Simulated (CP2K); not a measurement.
# Ethylene glycol: bond lengths and angles

Ethylene glycol (C₂H₆O₂), its geometry optimised with PBE in CP2K. Hydrogen atoms carry no label.

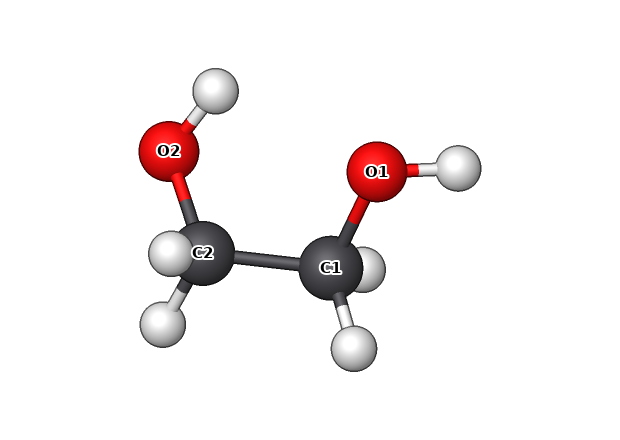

The atoms other than hydrogen don't lie in one plane. Among the bonds without hydrogen the shortest is a C–O bond with 1.434 Å, the longest a C–C bond with 1.517 Å.

| bond | length (Å) |
| --- | --- |
| O1–C1 | 1.445 |
| C1–C2 | 1.517 |
| C2–O2 | 1.434 |

| angle | degrees |
| --- | --- |
| O1–C1–C2 | 106.5 |
| C1–C2–O2 | 111.8 |

Cost of the run (CP2K, relaxation, PBE, C2H6O2, 10 atoms, basis TZV2P-MOLOPT): 2.7 min of wall time on 2 threads of Arm Neoverse V2, shared host.
